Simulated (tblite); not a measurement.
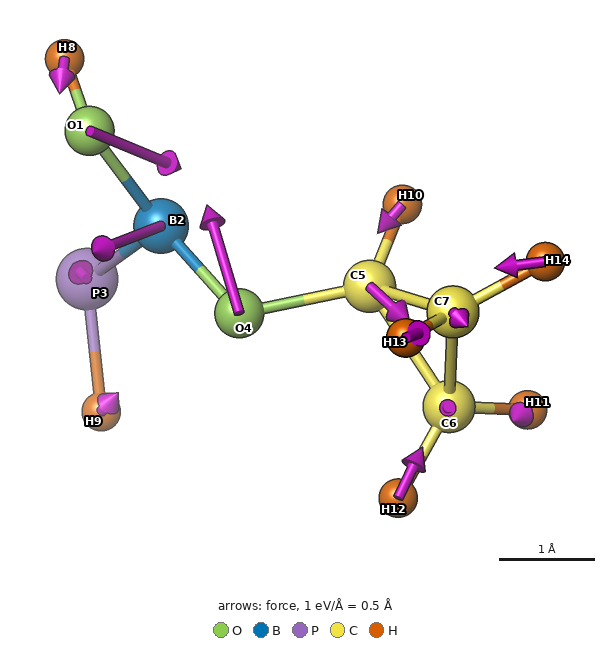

Starting geometry of C$_{3}$H$_{7}$BO$_{2}$P (multiplicity 2) with the computed forces as purple arrows. The picture is a ball-and-stick view, seen from a free direction.

Method: tblite 0.8.0, GFN2-xTB geometry optimisation, gas phase. 

Is this structure relaxed? If not, where do the atoms go?

It isn't relaxed: the largest force vector, on B2, is 3.25 eV/Å. The final displacements have little in common with the starting forces (cosine between the two patterns 0.23). The atom that moves furthest after the best rigid fit is H9 (1.48 Å). By element the largest moves are H 1.48 Å, O 1.43 Å, P 1.32 Å, C 0.54 Å, B 0.18 Å. Near-neighbour distances that change, for instance: O1–B2 1.473 → 1.358 Å, B2–O4 1.441 → 1.344 Å, C6–H12 1.118 → 1.079 Å, C7–H13 1.110 → 1.079 Å. Bond angles that change, for instance: B2–P3–H9 107.6° → 93.9°, B2–O4–C5 113.1° → 124.6°, O1–B2–P3 116.4° → 124.1°. Among other motions, torsion angles change about O1–B2 by about 35°. Over 136 geometry steps the energy falls by 35.5 kcal/mol. The run took 0.65 s on 1 thread of Arm Neoverse V2, with other jobs on the host.
